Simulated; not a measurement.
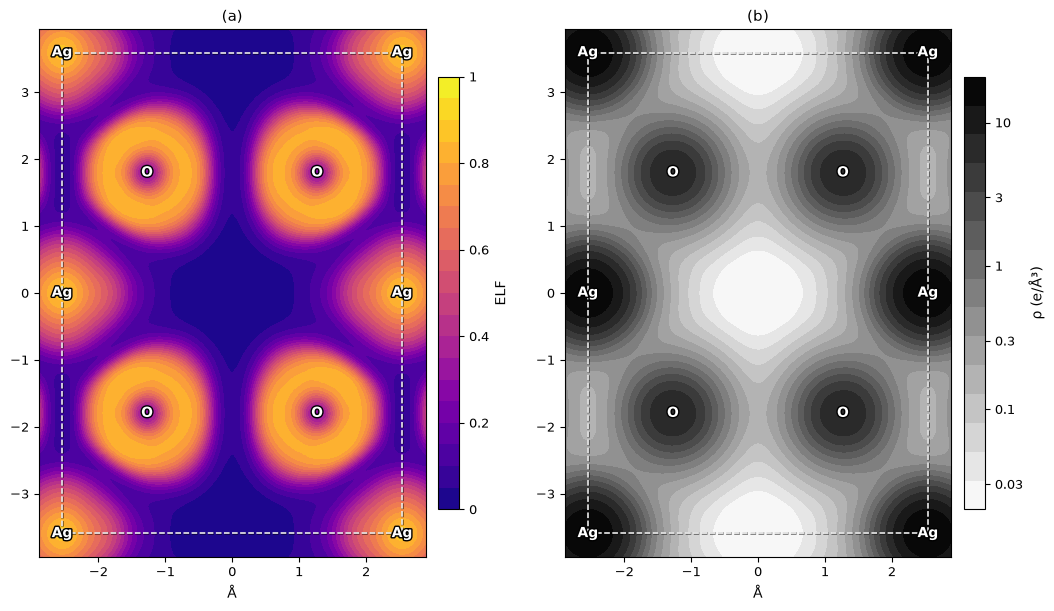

The picture shows: Ag$_{2}$O$_{3}$. (a) ELF; (b) valence electron density on the (101) plane of the conventional cell.

Space group Pn-3m; a generated structure, not necessarily the stable one.

Method: DFT PBE, scalar-relativistic, plane waves, PAW.

In a PAW calculation such maps are meaningful between the atoms, not at the nuclei.

Question: What does the map show?

Answer:
- Atoms in the plane: Ag and O.
- Ag–O (2.20 Å): ρ is about 0.52 e/Å³ halfway; the ELF peaks at about 0.85 in the valence shell of O, 0.6 Å from its nucleus, and drops to about 0.15 between the two atoms (no localised pair shows between them).
- Between the atoms the lowest density in this plane is 0.01 e/Å³.
- The features right at Ag lie inside the PAW spheres, where the map follows smoothed inner orbitals and isn't to be read closely.

Question: Does the calculation give a band gap?

Answer: It is gapless in this calculation (a metal or semimetal).

Run time: the PBE single point behind this (10 atoms in its input) needed 3.8 min of wall time on one thread of Intel Xeon at 2.5 GHz (Skylake/Cascade Lake), with a peak memory of 0.72 GiB. The host was shared with other jobs. The program was a development build.
